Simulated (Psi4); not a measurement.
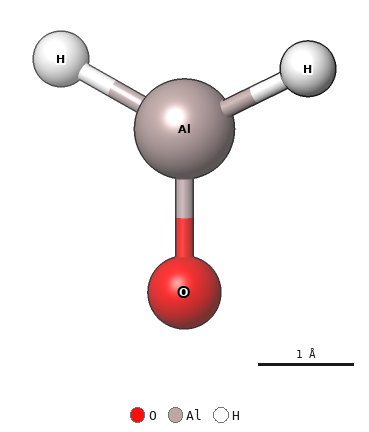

*The structure as given in the input (ball-and-stick view, seen at a tilt). Sticks mark near contacts.*

Bond lengths as drawn: Al–H 1.58 Å and Al–O 1.73 Å.

**Single-point calculation of AlH2O**

The run: single-point calculation of AlH2O, multiplicity 2, SMILES [O][AlH2]. Method and program: MN15/cc-pVDZ, UKS (Psi4 1.11).

The geometry comes from this level: PBE0-D4/def2-TZVP.

### The program's output
```
Psi4 1.11 release

   => Loading Basis Set <=

    Name: CC-PVDZ
    Role: ORBITAL
    Keyword: BASIS

         ---------------------------------------------------------
                                   SCF
                              UKS Reference
                        1 Threads,   1525 MiB Core
         ---------------------------------------------------------

  ==> Geometry <==

    Molecular point group: c1
    Full point group: C1

    Geometry (in Bohr), charge = 0, multiplicity = 2:

       Center              X                  Y                   Z               Mass
    ------------   -----------------  -----------------  -----------------  -----------------
         O            0.064219014011    -1.109213371714     1.854683120450    15.994914619570
         AL          -0.032723935989     0.565461918286    -0.945513049550    26.981538530000
         H           -2.226506995989    -0.172854081714    -2.826924379550     1.007825032230
         H            2.083391374011     2.638302508286    -1.294923409550     1.007825032230

  Running in c1 symmetry.

  Rotational constants: A =      4.14450  B =      0.50513  C =      0.45025 [cm^-1]
  Rotational constants: A = 124248.94047  B =  15143.29133  C =  13498.15468 [MHz]
  Nuclear repulsion =   43.785131009118416

  Charge       = 0
  Multiplicity = 2
  Electrons    = 23
  Nalpha       = 12
  Nbeta        = 11

  ==> Algorithm <==

  SCF Algorithm Type is PK.
  DIIS enabled.
  MOM disabled.
  Fractional occupation disabled.
  Guess Type is SAD.
  Energy threshold   = 1.00e-06
  Density threshold  = 1.00e-06
  Integral threshold = 1.00e-12

  ==> Primary Basis <==

  Basis Set: CC-PVDZ
    Blend: CC-PVDZ
    Number of shells: 20
    Number of basis functions: 42
    Number of Cartesian functions: 44
    Spherical Harmonics?: true
    Max angular momentum: 2

  ==> DFT Potential <==

   => LibXC <=

    Version 7.1.2

   => Composite Functional: MN15 <=

   MN15 Hybrid Meta-GGA Exchange-Correlation Functional

    Deriv               =              1
    GGA                 =           TRUE
    Meta                =           TRUE

    Exchange Hybrid     =           TRUE
    MP2 Hybrid          =          FALSE

   => Exchange Functionals <=

    1.0000   XC_HYB_MGGA_X_MN15

   => Exact (HF) Exchange <=

    0.4400               HF

   => Correlation Functionals <=

    1.0000   XC_MGGA_C_MN15

   => LibXC Density Thresholds  <==

    XC_MGGA_C_MN15:  1.00E-15
    XC_HYB_MGGA_X_MN15:  1.00E-15

   => Molecular Quadrature <=

    Radial Scheme          =       TREUTLER
    Pruning Scheme         =           NONE
    Nuclear Scheme         =       TREUTLER

    Blocking Scheme        =         OCTREE
    BS radius alpha        =              1
    Pruning alpha          =              1
    Radial Points          =             99
    Spherical Points       =            590
    Total Points           =         224611
    Total Blocks           =           1670
    Max Points             =            256
    Max Functions          =             42
    Weights Tolerance      =       1.00E-15

  ==> Integral Setup <==

  Using in-core PK algorithm.
   Calculation information:
      Number of atoms:                   4
      Number of AO shells:              20
      Number of primitives:             82
      Number of atomic orbitals:        44
      Number of basis functions:        42

      Integral cutoff                 1.00e-12
      Number of threads:                 1

  Performing in-core PK
  Using 816312 doubles for integral storage.
  We computed 22150 shell quartets total.
  Whereas there are 22155 unique shell quartets.

  ==> DiskJK: Disk-Based J/K Matrices <==

    J tasked:                  Yes
    K tasked:                  Yes
    wK tasked:                  No
    Memory [MiB]:              515
    Schwarz Cutoff:          1E-12

  Cached 100.0% of DFT collocation blocks in 0.614 [GiB].

  Minimum eigenvalue in the overlap matrix is 3.0957559422E-02.
  Reciprocal condition number of the overlap matrix is 9.3339612259E-03.
    Using symmetric orthogonalization.

  ==> Pre-Iterations <==

  SCF Guess: Superposition of Atomic Densities via on-the-fly atomic UHF (no occupation information).

   -------------------------
    Irrep   Nso     Nmo
   -------------------------
     A         42      42
   -------------------------
    Total      42      42
   -------------------------

  ==> Iterations <==

                        Total Energy        Delta E     RMS |[F,P]|

   @UKS iter SAD:  -317.82412941325271   -3.17824e+02   0.00000e+00
   @UKS iter   1:  -318.15305467255462   -3.28925e-01   2.08289e-02 ADIIS/DIIS
   @UKS iter   2:  -311.93444158121804    6.21861e+00   5.73569e-02 ADIIS/DIIS
   @UKS iter   3:  -318.42497020276215   -6.49053e+00   1.49244e-02 ADIIS/DIIS
   @UKS iter   4:  -318.56920522453868   -1.44235e-01   5.48316e-03 ADIIS/DIIS
   @UKS iter   5:  -318.60063137614236   -3.14262e-02   5.74533e-04 ADIIS/DIIS
   @UKS iter   6:  -318.60160615156400   -9.74775e-04   3.05071e-04 ADIIS/DIIS
   @UKS iter   7:  -318.60176026849001   -1.54117e-04   5.43186e-05 DIIS
   @UKS iter   8:  -318.60178087752712   -2.06090e-05   2.54408e-05 DIIS
   @UKS iter   9:  -318.60178216200040   -1.28447e-06   4.50370e-06 DIIS
   @UKS iter  10:  -318.60178219386745   -3.18670e-08   9.48378e-07 DIIS
  Energy and wave function converged.

  ==> Post-Iterations <==

   Electrons on quadrature grid:
      Nalpha   =   12.0000000467 ; deviation = 4.667e-08
      Nbeta    =   11.0000000570 ; deviation = 5.703e-08
      Ntotal   =   23.0000001037 ; deviation = 1.037e-07

   @Spin Contamination Metric:   4.213664876E-03
   @S^2 Expected:                7.500000000E-01
   @S^2 Observed:                7.542136649E-01
   @S   Expected:                5.000000000E-01
   @S   Observed:                5.000000000E-01

    Orbital Energies [Eh]
    ---------------------

    Alpha Occupied:

       1A    -55.318197     2A    -18.870447     3A     -4.080740
       4A     -2.773431     5A     -2.767126     6A     -2.764498
       7A     -0.994777     8A     -0.471517     9A     -0.441607
      10A     -0.395174    11A     -0.390816    12A     -0.347772

    Alpha Virtual:

      13A     -0.029611    14A      0.045520    15A      0.059000
      16A      0.148835    17A      0.194538    18A      0.244550
      19A      0.265122    20A      0.266965    21A      0.305953
      22A      0.348519    23A      0.405726    24A      0.429680
      25A      0.512181    26A      0.712419    27A      0.729500
      28A      1.000072    29A      1.055912    30A      1.059153
      31A      1.354451    32A      1.451163    33A      1.459361
      34A      1.504630    35A      1.771468    36A      1.800566
      37A      1.865516    38A      2.557895    39A      2.568594
      40A      2.649507    41A      2.653824    42A      2.814933

    Beta Occupied:

       1A    -55.318373     2A    -18.857135     3A     -4.081050
       4A     -2.773809     5A     -2.767491     6A     -2.764863
       7A     -0.931326     8A     -0.459092     9A     -0.373687
      10A     -0.360069    11A     -0.357386

    Beta Virtual:

      12A     -0.121108    13A     -0.031352    14A      0.045357
      15A      0.059617    16A      0.162443    17A      0.192337
      18A      0.251899    19A      0.259708    20A      0.263107
      21A      0.309712    22A      0.346840    23A      0.406073
      24A      0.434888    25A      0.512755    26A      0.711235
      27A      0.731098    28A      1.064366    29A      1.065941
      30A      1.090649    31A      1.353305    32A      1.449404
      33A      1.467343    34A      1.502448    35A      1.768076
      36A      1.837586    37A      1.865029    38A      2.625427
      39A      2.653467    40A      2.659761    41A      2.709816
      42A      2.849881

    Final Occupation by Irrep:
              A
    DOCC [    11 ]
    SOCC [     1 ]
    NA   [    12 ]
    NB   [    11 ]

  @UKS Final Energy:  -318.60178219386745

   => Energetics <=

    Nuclear Repulsion Energy =             43.7851310091184160
    One-Electron Energy =                -528.7269697385675045
    Two-Electron Energy =                 182.1894044963883630
    DFT Exchange-Correlation Energy =     -15.8493479608066803
    Empirical Dispersion Energy =           0.0000000000000000
    VV10 Nonlocal Energy =                  0.0000000000000000
    Total Energy =                       -318.6017821938673933

  UHF NO Occupations:
  HONO-2 :   10  A 1.9996045
  HONO-1 :   11  A 1.9988035
  HONO-0 :   12  A 1.0000000
  LUNO+0 :   13  A 0.0011965
  LUNO+1 :   14  A 0.0003955
  LUNO+2 :   15  A 0.0003608
  LUNO+3 :   16  A 0.0001261

Computation Completed

Properties will be evaluated at   0.000000,   0.000000,   0.000000 [a0]

Properties computed using the SCF density matrix

 Multipole Moments:

 ------------------------------------------------------------------------------------
     Multipole            Electronic (a.u.)      Nuclear  (a.u.)        Total (a.u.)
 ------------------------------------------------------------------------------------

 L = 1.  Multiply by 2.5417464519 to convert [e a0] to [Debye]
 Dipole X            :          0.0361711           -0.0547747           -0.0186036
 Dipole Y            :         -0.6190500            0.9427464            0.3236964
 Dipole Z            :          1.0346220           -1.5760525           -0.5414305
 Magnitude           :                                                    0.6310883

 ------------------------------------------------------------------------------------

	total time  =         15 seconds =       0.25 minutes

    Psi4 run time: 0:00:15.31
```

This output came from the following input.

### The input (calc.inp)
```
memory 1.6 GB

molecule geom {
  0 2
  O      0.11829686    -1.61817248     2.64826219
  Al     0.02135391     0.05650281    -0.15193398
  H     -2.17242915    -0.68181319    -2.03334531
  H      2.13746922     2.12934340    -0.50134434
  units au
  symmetry c1
}

set basis cc-pVDZ
set reference uks
set puream true
set scf_type pk
set dft_radial_points 99
set dft_spherical_points 590
set maxiter 100

energy("mn15")
```

Launch command:
```bash
psi4 -n 1 calc.inp calc.out
```

### Key numbers

```csv
quantity,value
outcome,converged
total energy,−318.601782 hartree
basis functions,42
⟨S²⟩,0.754
dipole moment,1.60 D
hardware,"1 thread of Intel Xeon @ 2.50GHz (Skylake/Cascade Lake), 16 GiB of memory available, shared host"
wall time,17 s
peak memory,0.95 GiB
```
